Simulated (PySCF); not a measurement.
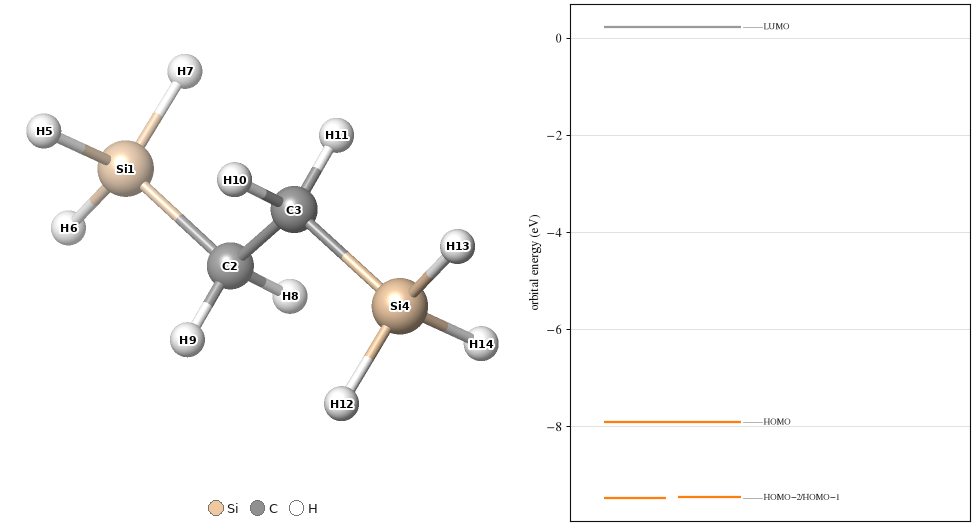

C₂H₁₀Si₂, SMILES [SiH3]CC[SiH3]. Kohn-Sham orbital energies near the frontier, PBE0/def2-SVPD with PySCF 2.14.0, at a GFN2-xTB geometry (no frequency check), isolated molecule; empty levels in grey, levels within 0.03 eV side by side.

> Where do the frontier orbitals lie?

HOMO at −7.92 eV, LUMO at 0.22 eV, 8.14 eV apart.

> How far below the HOMO does the next level lie?

1.54 eV.

> List the levels with the atoms that carry most of them (a dash for levels above zero or within 0.03 eV of another, where shares mean little).

| orbital | energy (eV) | Löwdin shares |
| --- | --- | --- |
| LUMO | 0.22 | – |
| HOMO | −7.92 | C2/C3 23 % each, Si4/Si1 16 % each |
| HOMO−1 | −9.45 | – |
| HOMO−2 | −9.47 | – |

Caveats: the tight-binding geometry is rougher than a DFT one and adds to the error; one conformer of a flexible molecule; empty levels above zero depend strongly on the basis.

Timing: the TDDFT PBE0/def2-SVPD run behind this (14 atoms in its input) took 35 s of wall time on one thread (processor not recorded).
